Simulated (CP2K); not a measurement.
# C 1s spectrum of hexafluoropropene

Hexafluoropropene (C₃F₆) as a free molecule: its C 1s excitations, computed by linear-response time-dependent DFT in CP2K (PBE with 45 % exact exchange, aug-cc-pVDZ basis) at a relaxed geometry; the core level is corrected by the GW2X method. Each line is drawn as a Gaussian of 0.6 eV full width. Dashed lines mark the ionisation thresholds.

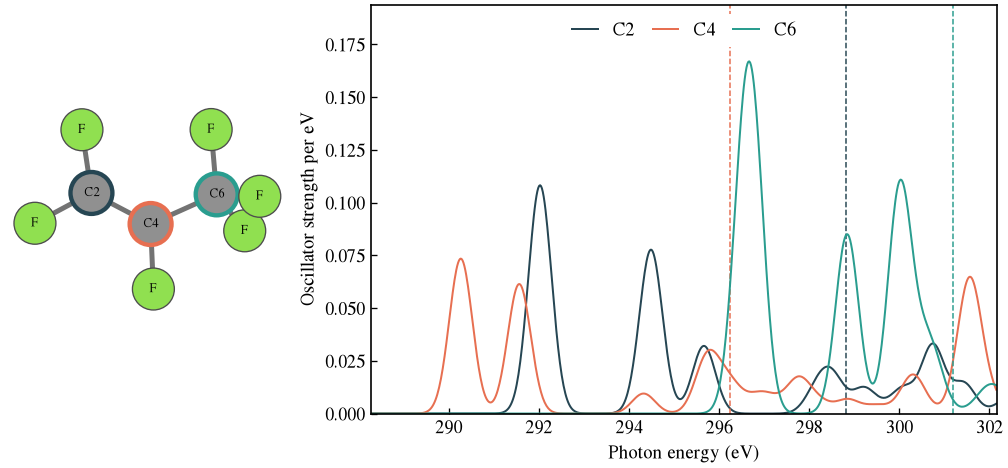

**Which C atom has its first maximum at the lowest photon energy?** C4 (bonded to two C and F), at 290.3 eV.

**How far apart are the first maxima of C4 and C6?** 6.4 eV.

The level of C6 is the deepest: its ionisation energy, 301.2 eV, exceeds that of C4 by 5.0 eV. C 1s lines computed in this way lie anywhere from about right to 2.5 eV too high, depending on the molecule; vibrations are left out. Lines above the threshold stand for a continuum and depend on the basis set.

The run (CP2K, core-level spectrum, PBEh(45%), all-electron, C3F6, 9 atoms, basis aug-cc-pVDZ) took 39 s on 2 threads of Arm Neoverse V1, shared host.
